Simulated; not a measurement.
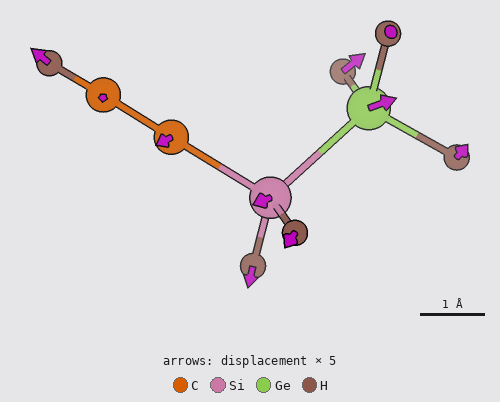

This is a relaxation of C$_{2}$H$_{6}$GeSi (coarse preliminary run). The starting structure is drawn; purple arrows show the displacements, magnified 5 times. The two geometries are superimposed by the best rigid fit.

Style: ball-and-stick. Shown at a tilt.

The start comes from a force field.

Computed with RKS PBE-D4/def2-SVP. (force threshold 0.03 eV/Å; at most 200 steps)

**Describe the change and its energy.**

The atom that moves furthest after the best rigid fit is the Ge atom (0.10 Å). Largest moves by element: Ge 0.10 Å, H 0.10 Å, Si 0.07 Å, C 0.06 Å. Near-neighbour distances that change, for instance: Ge–Si 2.233 → 2.395 Å, C–H 0.995 → 1.083 Å, H–Si 1.451 → 1.505 Å, Ge–H 1.603 → 1.553 Å. Among the angles between lasting bonds that change: H–Ge–H 105.5° → 108.6°, Si–Ge–H 112.3° → 110.1°, Ge–Si–H 112.4° → 110.4°. After 4 geometry steps the energy has fallen by 46.4 kJ/mol. The largest force component goes from 7.1 to 0.024 eV/Å.

A run of the calculation behind this (10 atoms in its input) took 9.5 s (wall time) on 4 threads of Arm Neoverse N1. Launch command: `dft run in.yaml --threads 4 --pin off --events-out ev --progress --plain --max-ram 10444MiB`. The host was shared with other jobs. The program was a development build.
